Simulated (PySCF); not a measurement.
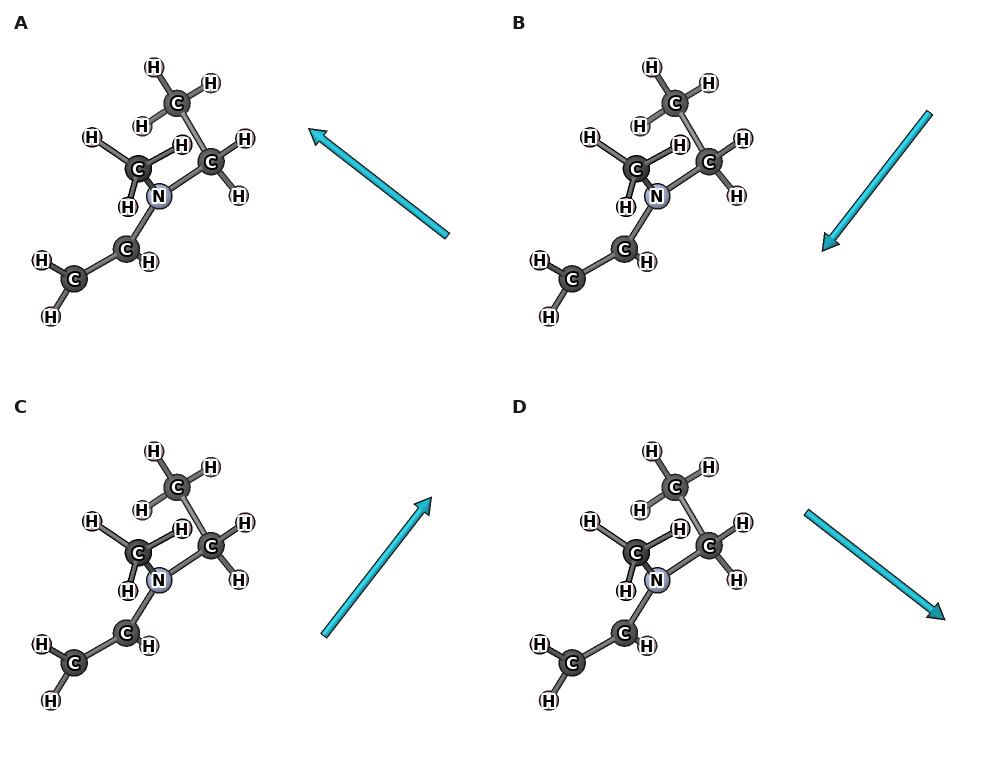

The same molecule four times, each with an arrow. Geometry: a distorted geometry made from a computed GFN2-xTB structure, not a minimum. Level of theory: PBE0/pcSseg-1, gas phase (PySCF 2.14.0).

Question: Which arrow points along the dipole moment, from the negative to the positive end?

Answer: C. The dipole moment is 1.62 D.

Cost: the PBE0/pcSseg-1 NMR shielding run behind this (17 atoms in its input) needed 16 s of wall time on one thread of Arm Neoverse V2, with a peak memory of 0.67 GiB. The host was shared with other jobs, which can slow a run.
